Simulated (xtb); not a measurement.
**GFN2-xTB run of B3NH6O (SMILES BNBOB)**

What is the vertical singlet–triplet gap of B3NH6O at GFN2-xTB? 

The results are computed with xtb 6.7.1.

8 further runs of the same task are left out: 8 set aside as unsound or not needed.

## Step 1: Starting point

B3NH6O: 11 atoms, total charge 0, spin state singlet. As SMILES, `BNBOB`. Geometry: relaxed at GFN2-xTB. This is one conformer, not always the lowest.

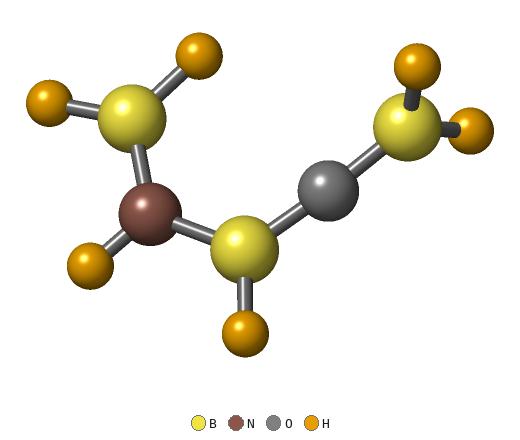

Viewed from a chosen angle; boron yellow, nitrogen brown, oxygen grey, hydrogen amber.

## Step 2: Energy and gradient at GFN2-xTB

Contents of in.coord:

```
$coord angs
    -0.9084800     1.1729400     1.0717600  B
    -0.2839300    -0.0446700     1.3651200  N
     0.4232700    -0.9347500     0.4725000  B
     0.5473200    -0.6573800    -0.7976500  O
     0.6285200    -0.2978100    -2.0406700  B
    -0.8897500     1.5764300    -0.0269600  H
    -1.4358500     1.7662100     1.9350600  H
    -0.3203600    -0.3578000     2.3244500  H
     0.8931100    -1.9278400     0.9051000  H
     1.5463400     0.3528900    -2.4022700  H
    -0.2001800    -0.6482300    -2.8064500  H
$end
```

On the command line:

```console
$ xtb in.coord --grad -u 0 --gfn 2 > out.txt 2> xtb.err
```

Output:

```text
* xtb version 6.7.1
[...]
          :  # basis functions                  26          :
[...]
          :  # electrons                        26          :
[...]
          :  Hamiltonian                  GFN2-xTB          :
[...]
          :  net charge                          0          :
          :  unpaired electrons                  0          :
[...]
   *** convergence criteria satisfied after 13 iterations ***
[...]
         ::                     SUMMARY                     ::
         :::::::::::::::::::::::::::::::::::::::::::::::::::::
         :: total energy             -13.899330327382 Eh    ::
         :: gradient norm              0.000431704966 Eh/a0 ::
         :: HOMO-LUMO gap              4.861650149436 eV    ::
         ::.................................................::
         :: SCC energy               -14.051783773191 Eh    ::
         :: -> isotropic ES            0.080640766089 Eh    ::
         :: -> anisotropic ES          0.009841202318 Eh    ::
         :: -> anisotropic XC          0.000376698083 Eh    ::
         :: -> dispersion             -0.005152227841 Eh    ::
         :: repulsion energy           0.152453445809 Eh    ::
         :: add. restraining           0.000000000000 Eh    ::
         :: total charge               0.000000000000 e     ::
         :::::::::::::::::::::::::::::::::::::::::::::::::::::
[...]
        13        2.0000           -0.3989767             -10.8567 (HOMO)
        14                         -0.2203143              -5.9951 (LUMO)
[...]
     #   Z          covCN         q      C6AA      α(0)
     1   5 B        2.721     0.246    17.740     7.058
     2   7 N        2.539    -0.295    27.639     7.808
     3   5 B        2.569     0.340    17.231     7.092
     4   8 O        1.577    -0.250    18.206     5.758
     5   5 B        2.660     0.303    17.139     6.969
     6   1 H        0.939    -0.110     5.911     3.801
     7   1 H        0.938    -0.112     5.991     3.827
     8   1 H        0.860     0.162     1.325     1.803
     9   1 H        0.935    -0.099     5.512     3.671
    10   1 H        0.935    -0.093     5.311     3.603
    11   1 H        0.935    -0.093     5.304     3.601
[...]
     #   Z sym  total        # sym  WBO       # sym  WBO       # sym  WBO
 ---------------------------------------------------------------------------
     1   5 B    3.355 --     2 N    1.347     7 H    0.972     6 H    0.971
     2   7 N    3.493 --     1 B    1.347     3 B    1.115     8 H    0.951
     3   5 B    3.416 --     4 O    1.243     2 N    1.115     9 H    0.939
     4   8 O    2.655 --     5 B    1.336     3 B    1.243
     5   5 B    3.311 --     4 O    1.336    11 H    0.947    10 H    0.947
     6   1 H    0.988 --     1 B    0.971
     7   1 H    0.987 --     1 B    0.972
     8   1 H    0.974 --     2 N    0.951
     9   1 H    0.990 --     3 B    0.939
    10   1 H    0.991 --     5 B    0.947
    11   1 H    0.991 --     5 B    0.947
 ---------------------------------------------------------------------------
[...]
molecular dipole:
                 x           y           z       tot (Debye)
 q only:        0.097      -0.289       0.297
   full:        0.104      -0.382       0.497       1.614
molecular quadrupole (traceless):
[...]
          | TOTAL ENERGY              -13.899330327382 Eh   |
          | GRADIENT NORM               0.000431704966 Eh/α |
          | HOMO-LUMO GAP               4.861650149436 eV   |
           -------------------------------------------------
[...]
```

Standard error:

```text
normal termination of xtb
```

Run time: 0.03 s. Hardware: 1 thread of Intel Xeon 6975P-C (Granite Rapids), shared host.

## Step 3: The triplet, same level

Contents of .CHRG:

```
0
```

Contents of .UHF:

```
2
```

Contents of struc.xyz:

```xyz
11

B     -0.90848     1.17294     1.07176
N     -0.28393    -0.04467     1.36512
B      0.42327    -0.93475     0.47250
O      0.54732    -0.65738    -0.79765
B      0.62852    -0.29781    -2.04067
H     -0.88975     1.57643    -0.02696
H     -1.43585     1.76621     1.93506
H     -0.32036    -0.35780     2.32445
H      0.89311    -1.92784     0.90510
H      1.54634     0.35289    -2.40227
H     -0.20018    -0.64823    -2.80645
```

On the command line:

```console
$ xtb struc.xyz --grad --gfn 2 --parallel 1 > out.txt 2> xtb.err
```

Output:

```text
* xtb version 6.7.1
[...]
          :  # basis functions                  26          :
[...]
          :  # electrons                        26          :
[...]
          :  Hamiltonian                  GFN2-xTB          :
[...]
          :  net charge                          0          :
          :  unpaired electrons                  2          :
[...]
   *** convergence criteria satisfied after 21 iterations ***
[...]
         ::                     SUMMARY                     ::
         :::::::::::::::::::::::::::::::::::::::::::::::::::::
         :: total energy             -13.707281673340 Eh    ::
         :: gradient norm              0.068478495914 Eh/a0 ::
         :: HOMO-LUMO gap              0.069408045682 eV    ::
         ::.................................................::
         :: SCC energy               -13.859735119148 Eh    ::
         :: -> isotropic ES            0.082686044783 Eh    ::
         :: -> anisotropic ES          0.007451757825 Eh    ::
         :: -> anisotropic XC          0.004809831028 Eh    ::
         :: -> dispersion             -0.004820765475 Eh    ::
         :: repulsion energy           0.152453445809 Eh    ::
         :: add. restraining           0.000000000000 Eh    ::
         :: total charge               0.000000000000 e     ::
         :::::::::::::::::::::::::::::::::::::::::::::::::::::
[...]
        14        0.7929           -0.1886512              -5.1335 (HOMO)
        15        0.2071           -0.1861005              -5.0641 (LUMO)
[...]
     #   Z          covCN         q      C6AA      α(0)
     1   5 B        2.721     0.113    19.704     7.439
     2   7 N        2.539    -0.266    26.927     7.706
     3   5 B        2.569     0.283    17.995     7.248
     4   8 O        1.577    -0.253    18.250     5.765
     5   5 B        2.660     0.251    17.850     7.112
     6   1 H        0.939    -0.036     3.765     3.034
     7   1 H        0.938    -0.029     3.616     2.973
     8   1 H        0.860     0.153     1.381     1.841
     9   1 H        0.935    -0.120     6.320     3.931
    10   1 H        0.935    -0.048     4.031     3.139
    11   1 H        0.935    -0.048     4.032     3.139
[...]
     #   Z sym  total        # sym  WBO       # sym  WBO       # sym  WBO
 ---------------------------------------------------------------------------
     1   5 B    2.947 --     2 N    1.152     6 H    0.809     7 H    0.785
                             3 B    0.159
     2   7 N    3.340 --     1 B    1.152     3 B    1.130     8 H    0.943
     3   5 B    3.344 --     2 N    1.130     4 O    1.083     9 H    0.918
                             1 B    0.159
     4   8 O    2.480 --     5 B    1.321     3 B    1.083
     5   5 B    3.101 --     4 O    1.321    11 H    0.849    10 H    0.848
     6   1 H    0.858 --     1 B    0.809
     7   1 H    0.832 --     1 B    0.785
     8   1 H    0.966 --     2 N    0.943
     9   1 H    0.969 --     3 B    0.918
    10   1 H    0.894 --     5 B    0.848
    11   1 H    0.895 --     5 B    0.849
[...]
molecular dipole:
                 x           y           z       tot (Debye)
 q only:       -0.065       0.101       0.040
   full:       -0.043       0.001       0.197       0.514
molecular quadrupole (traceless):
[...]
          | TOTAL ENERGY              -13.707281673340 Eh   |
          | GRADIENT NORM               0.068478495914 Eh/α |
          | HOMO-LUMO GAP               0.069408045682 eV   |
           -------------------------------------------------
[...]
```

Standard error:

```text
normal termination of xtb
```

Run time: 0.034 s. Hardware: 1 thread of Intel Xeon 6975P-C (Granite Rapids), shared host.

## Step 4: What came out

Level: GFN2-xTB.

```
                                        quantity          value
                           singlet: total energy   -13.89933 Eh
                          singlet: dipole moment         1.61 D
                            singlet: HOMO energy      -10.86 eV
                            singlet: LUMO energy       -6.00 eV
                          singlet: HOMO–LUMO gap        4.86 eV
                      singlet: dispersion energy  -13.53 kJ/mol
               singlet: largest force on an atom     0.015 eV/Å
         singlet: mean polarisability (D4 model)     55.0 bohr³
                           triplet: total energy   -13.70728 Eh
                          triplet: dipole moment         0.51 D
            triplet: HOMO energy (partly filled)       -5.13 eV
                            triplet: LUMO energy       -5.06 eV
                      triplet: dispersion energy  -12.66 kJ/mol
               triplet: largest force on an atom     2.314 eV/Å
         triplet: mean polarisability (D4 model)     53.3 bohr³
vertical energy of the triplet above the singlet       5.226 eV
```

In words: The method runs without spin polarisation, so open shells lack the exchange term that lowers high spin: such gaps come out too high and can have the wrong sign. At this shape the triplet lies 5.23 eV (121 kcal/mol) above the singlet. Mulliken charges (triplet) run from -0.27 on N2 to +0.28 on B3.
